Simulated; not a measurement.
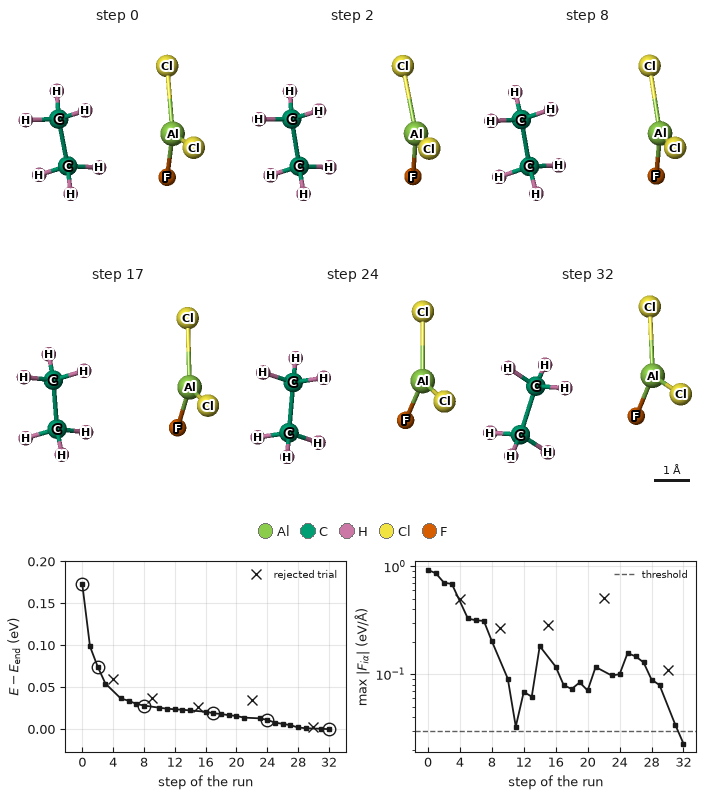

Frames of a relaxation of C₂H₆AlCl₂F, marked on the history of the run. Style: ball-and-stick. Shown at a tilt.

The run was meant to prepare an end point of a later path (reaction) calculation, from a guessed geometry; whether the relaxed structure still is that end point isn't judged here.

Level of theory: RHF/6-31G* in the program. Set-up: no spin polarisation; force threshold 0.03 eV/Å; at most 50 steps.

**Describe the path.**

The atom that moves furthest after the best rigid fit is an H atom (0.97 Å). Largest moves by element: H 0.97 Å, Cl 0.67 Å, F 0.59 Å, Al 0.58 Å, C 0.57 Å. Near-neighbour distances that change, for instance: Al–H 2.345 → 3.741 Å, Al–F 1.660 → 1.624 Å, C–H 1.101 → 1.085 Å, C–C 1.533 → 1.528 Å. Bond angles that change, for instance: C–C–H 115.1° → 111.1°, H–C–H 104.7° → 107.9°. After 27 accepted moves (32 points after the start) the energy has fallen by 0.173 eV. The largest force component goes from 0.93 to 0.023 eV/Å. The line search rejected the trial steps at points 4, 9, 15, 22, 30 of the run, counted from 0. From step 0 to 2: the F atom moves most (0.32 Å), energy −0.098 eV. From step 2 to 8: a Cl atom moves most (0.33 Å), energy −0.046 eV. From step 8 to 17: Cl and F atoms move most (0.32 Å), energy −0.009 eV. From step 17 to 24: an H atom moves most (0.38 Å), energy −0.008 eV. From step 24 to 32: an H atom moves most (0.46 Å), energy −0.011 eV.

Limits of the set-up: Hartree-Fock leaves out electron correlation.

The run behind this (12 atoms in its input) took 59 s of wall time on 2 threads of Arm Neoverse V2, with a peak memory of 0.27 GiB. Command: `dft run input.yaml --threads 2 --pin off --max-ram 3072MiB --backend cpu --events-out ev --progress --plain --runs-dir out`. The host was shared with other jobs. The program was a development build.
